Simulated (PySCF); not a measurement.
# CH3F2Si (SMILES FC(F)[SiH2]), step by step

Wanted: an energy scan (UHF/BFD-VDZ), then an energy scan (UCCSD(T)/pcseg-0) of CH3F2Si. Input form: a Python script.

Program for the calculation: PySCF 2.14.0.

**1. Starting point**

CH3F2Si: 7 atoms, total charge 0, spin state doublet. SMILES: `FC(F)[SiH2]`. The shape comes from GFN2-xTB, which is rough for such elements, and wasn't checked as a minimum.

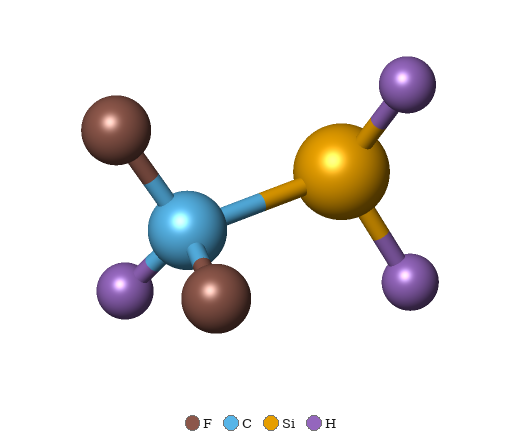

The structure, seen from a chosen angle (fluorine brown, carbon blue, silicon amber, hydrogen purple).

**2. An energy scan at UHF/BFD-VDZ (core potential, SMD pyridine, max memory mb 1860) (run 1)**

The input, job.py:

```python
import numpy
from pyscf import gto, solvent
from scipy.spatial.transform import Rotation

molecule = gto.M(
    atom='''
F    0.251750  -1.412550   1.130120
C    0.501540  -0.596980   0.068290
F    1.577370   0.168170   0.433550
Si  -1.026870   0.530260  -0.302820
H    0.842050  -1.238670  -0.757800
H   -1.418780   1.223090   0.912090
H   -0.727050   1.326680  -1.483430
''',
    verbose=3,
    basis='bfd-vdz',
    charge=0,
    max_memory=1860,
    spin=1,
    ecp='bfd',
)

x0 = molecule.atom_coords(unit='angstrom')
axis = x0[1] - x0[3]
r0 = 52.877  # dihedral 6-4-2-1 of the start, degrees
axis /= numpy.linalg.norm(axis)
dm = None
scan, good = [], []
for r in [0, 40, 80, 120, 160, 200, 240, 280, 320]:
    xyz = x0.copy()
    xyz[[0, 1, 2, 4]] = Rotation.from_rotvec(axis * numpy.radians(r - r0)).apply(x0[[0, 1, 2, 4]] - x0[1]) + x0[1]
    molecule.set_geom_(xyz, unit='angstrom')
    calc0 = molecule.UHF()
    calc0 = calc0.SMD()
    calc0.with_solvent.solvent = 'pyridine'
    calc0.max_cycle = 100
    calc0.kernel(dm0=dm)
    if not calc0.converged:
        calc0 = calc0.newton().run(calc0.mo_coeff, calc0.mo_occ)
    dm = calc0.make_rdm1()
    energy = calc0.e_tot
    scan.append((r, energy))
    good.append(calc0.converged)
    print('dihedral = %.1f deg   E = %.8f Eh   converged: %s' % (r, energy, good[-1]))

e0 = min(e for r, e in scan)
print('angle   E - Emin (kcal/mol)')
for r, e in scan:
    print('%6.3f %10.3f' % (r, (e - e0) * 627.5095))
```

Launch:

```console
$ OMP_NUM_THREADS=1 python job.py
```

Log:

```text
converged SCF energy = -58.9782801527153  <S^2> = 0.75483118  2S+1 = 2.0048254
dihedral = 0.0 deg   E = -58.97828015 Eh   converged: True
converged SCF energy = -58.9799648233373  <S^2> = 0.75471661  2S+1 = 2.0047111
dihedral = 40.0 deg   E = -58.97996482 Eh   converged: True
converged SCF energy = -58.9793478376634  <S^2> = 0.75483364  2S+1 = 2.0048278
dihedral = 80.0 deg   E = -58.97934784 Eh   converged: True
converged SCF energy = -58.978313276597  <S^2> = 0.75490707  2S+1 = 2.0049011
dihedral = 120.0 deg   E = -58.97831328 Eh   converged: True
converged SCF energy = -58.980063058934  <S^2> = 0.75462887  2S+1 = 2.0046235
dihedral = 160.0 deg   E = -58.98006306 Eh   converged: True
converged SCF energy = -58.9794742594494  <S^2> = 0.75471768  2S+1 = 2.0047121
dihedral = 200.0 deg   E = -58.97947426 Eh   converged: True
converged SCF energy = -58.9783067586882  <S^2> = 0.75493948  2S+1 = 2.0049334
dihedral = 240.0 deg   E = -58.97830676 Eh   converged: True
converged SCF energy = -58.979917946317  <S^2> = 0.75475107  2S+1 = 2.0047454
dihedral = 280.0 deg   E = -58.97991795 Eh   converged: True
converged SCF energy = -58.9793691930148  <S^2> = 0.75473682  2S+1 = 2.0047312
dihedral = 320.0 deg   E = -58.97936919 Eh   converged: True
angle   E - Emin (kcal/mol)
 0.000      1.119
40.000      0.062
80.000      0.449
120.000      1.098
160.000      0.000
200.000      0.369
240.000      1.102
280.000      0.091
320.000      0.435
```

Run time: 9.4 min. Hardware: 1 thread of Arm Neoverse V1, shared host; peak memory 0.5 GiB.

The scan, from its lowest point:

```tsv
H6–Si4–C2–F1 (°)	energy (kJ/mol)
0.000	4.7
40.000	0.3
80.000	1.9
120.000	4.6
160.000	0.0
200.000	1.5
240.000	4.6
280.000	0.4
320.000	1.8
```

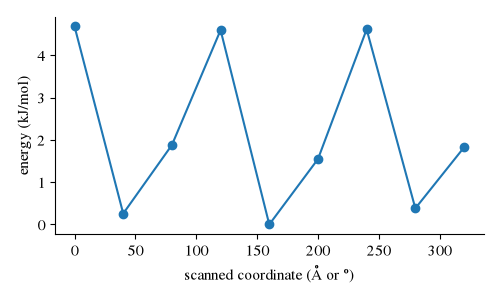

Energy along the scan.

**3. An energy scan at UCCSD(T)/pcseg-0 (max memory mb 1860) (run 2)**

The input, mol.xyz:

```xyz
7

F      0.251750    -1.412550     1.130120
C      0.501540    -0.596980     0.068290
F      1.577370     0.168170     0.433550
Si    -1.026870     0.530260    -0.302820
H      0.842050    -1.238670    -0.757800
H     -1.418780     1.223090     0.912090
H     -0.727050     1.326680    -1.483430
```

The input, job.py:

```python
# FC(F)[SiH2]
import numpy
from pyscf import gto, cc
from scipy.spatial.transform import Rotation

mol = gto.M(
    atom='mol.xyz',
    basis='pcseg-0',
    spin=1,
    max_memory=1860,
    verbose=3,
    charge=0,
)

x0 = mol.atom_coords(unit='angstrom')
axis = x0[1] - x0[3]
r0 = 52.877  # dihedral 6-4-2-1 of the start, degrees
axis /= numpy.linalg.norm(axis)
dm = None
scan, good = [], []
for r in [0, 40, 80, 120, 160, 200, 240, 280, 320]:
    xyz = x0.copy()
    xyz[[0, 1, 2, 4]] = Rotation.from_rotvec(axis * numpy.radians(r - r0)).apply(x0[[0, 1, 2, 4]] - x0[1]) + x0[1]
    mol.set_geom_(xyz, unit='angstrom')
    mf = mol.UHF()
    mf.max_cycle = 100
    mf.kernel(dm0=dm)
    dm = mf.make_rdm1()
    mycc = cc.CCSD(mf, frozen=8)
    mycc.kernel()
    e_t = mycc.ccsd_t()
    e_final = mycc.e_tot + e_t
    scan.append((r, e_final))
    good.append(mf.converged and mycc.converged)
    print('dihedral = %.1f deg   E = %.8f Eh   converged: %s' % (r, e_final, good[-1]))

e0 = min(e for r, e in scan)
print('angle   E - Emin (kcal/mol)')
for r, e in scan:
    print('%6.3f %10.3f' % (r, (e - e0) * 627.5095))
```

Launch:

```console
$ OMP_NUM_THREADS=1 python job.py
```

Log:

```text
converged SCF energy = -526.249847174586  <S^2> = 0.75463819  2S+1 = 2.0046328
E(UCCSD) = -526.6514839504725  E_corr = -0.4016367758865767
UCCSD(T) correction = -0.00744298283173648
dihedral = 0.0 deg   E = -526.65892693 Eh   converged: True
converged SCF energy = -526.252117123619  <S^2> = 0.75463356  2S+1 = 2.0046282
E(UCCSD) = -526.6540031090761  E_corr = -0.4018859854572944
UCCSD(T) correction = -0.00747356277437811
dihedral = 40.0 deg   E = -526.66147667 Eh   converged: True
converged SCF energy = -526.251302042125  <S^2> = 0.75489015  2S+1 = 2.0048842
E(UCCSD) = -526.6529413248679  E_corr = -0.4016392827430719
UCCSD(T) correction = -0.00745957387062591
dihedral = 80.0 deg   E = -526.66040090 Eh   converged: True
converged SCF energy = -526.249624069632  <S^2> = 0.75516365  2S+1 = 2.005157
E(UCCSD) = -526.6509683931974  E_corr = -0.4013443235654175
UCCSD(T) correction = -0.00743428007361956
dihedral = 120.0 deg   E = -526.65840267 Eh   converged: True
converged SCF energy = -526.251400285708  <S^2> = 0.75502523  2S+1 = 2.0050189
E(UCCSD) = -526.653031545187  E_corr = -0.40163125947853
UCCSD(T) correction = -0.00746154930652986
dihedral = 160.0 deg   E = -526.66049309 Eh   converged: True
converged SCF energy = -526.250717393869  <S^2> = 0.7550957  2S+1 = 2.0050892
E(UCCSD) = -526.652244583202  E_corr = -0.4015271893326124
UCCSD(T) correction = -0.00745078819798848
dihedral = 200.0 deg   E = -526.65969537 Eh   converged: True
converged SCF energy = -526.249711650279  <S^2> = 0.75514958  2S+1 = 2.005143
E(UCCSD) = -526.6510943765414  E_corr = -0.4013827262621296
UCCSD(T) correction = -0.00743698250278459
dihedral = 240.0 deg   E = -526.65853136 Eh   converged: True
converged SCF energy = -526.252008286474  <S^2> = 0.75478305  2S+1 = 2.0047773
E(UCCSD) = -526.6538328462722  E_corr = -0.4018245597977944
UCCSD(T) correction = -0.0074724969454945
dihedral = 280.0 deg   E = -526.66130534 Eh   converged: True
converged SCF energy = -526.251304132679  <S^2> = 0.7546178  2S+1 = 2.0046125
E(UCCSD) = -526.653144281689  E_corr = -0.4018401490099117
UCCSD(T) correction = -0.00746524779818253
dihedral = 320.0 deg   E = -526.66060953 Eh   converged: True
angle   E - Emin (kcal/mol)
 0.000      1.600
40.000      0.000
80.000      0.675
120.000      1.929
160.000      0.617
200.000      1.118
240.000      1.848
280.000      0.108
320.000      0.544
```

Run time: 75 s. Hardware: 1 thread of Arm Neoverse V1, shared host; peak memory 0.21 GiB.

The scan, from its lowest point:

```tsv
H6–Si4–C2–F1 (°)	energy (kJ/mol)
0.000	6.7
40.000	0.0
80.000	2.8
120.000	8.1
160.000	2.6
200.000	4.7
240.000	7.7
280.000	0.4
320.000	2.3
```

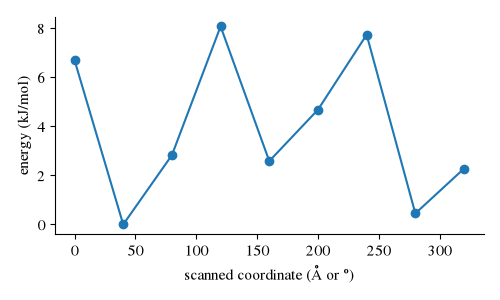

Energy along the scan.
